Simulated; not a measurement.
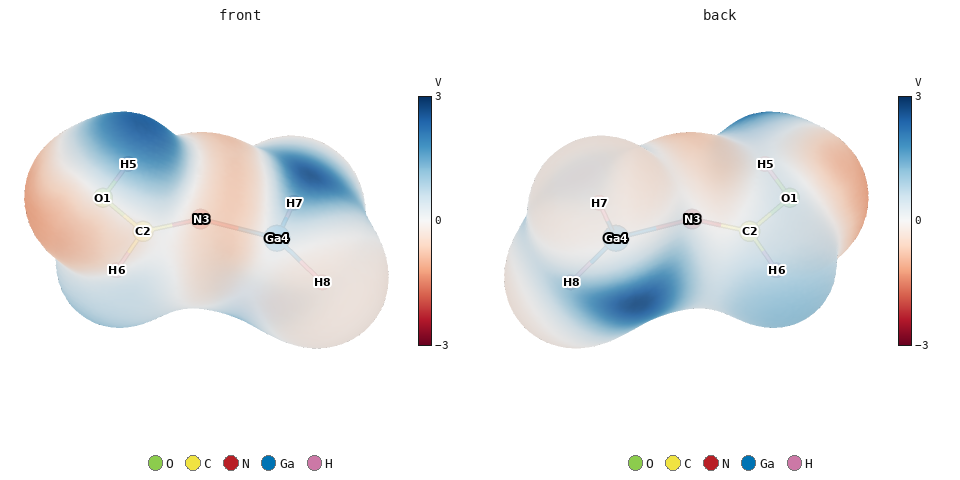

The picture shows: CH$_{4}$GaNO (SMILES OC=[N][GaH2]). The electrostatic potential painted on the density surface at 0.002 e/bohr³, seen from the front and from behind; the colour scale runs from red (negative) to blue (positive).

Geometry: PBE0-D4/def2-TZVP.

All numbers below come from RKS PBE0-D4/def2-TZVPP.

```yaml
atoms:
  - { symbol: O, position_ang: [0.4768, 2.2068, 0.4960] }
  - { symbol: C, position_ang: [0.7059, 0.8896, 0.3210] }
  - { symbol: N, position_ang: [-0.1594, 0.0672, -0.0238] }
  - { symbol: Ga, position_ang: [-0.6073, -1.6434, -0.4288] }
  - { symbol: H, position_ang: [-0.4603, 2.3519, 0.3023] }
  - { symbol: H, position_ang: [1.7607, 0.6849, 0.5320] }
  - { symbol: H, position_ang: [-1.1757, -2.5118, 0.7364] }
  - { symbol: H, position_ang: [-0.5408, -2.0451, -1.9352] }
```

Where is the surface potential most negative and most positive?

Answer. The most negative region (about −1.1 V, or −25 kcal/mol for a unit charge) lies over O1, the most positive (about +2.6 V, or +60 kcal/mol for a unit charge) over Ga4. O1 is a likely acceptor of a hydrogen bond.

The PBE0-D4/def2-TZVPP single point behind this (8 atoms in its input) took 1.4 s of wall time on 2 threads of AMD EPYC 9R45. Launch command: `dft run in.yaml --threads 2 --pin off --events-out ev --progress --plain --max-ram 4352MiB`. The host was shared, and the program was a development build.
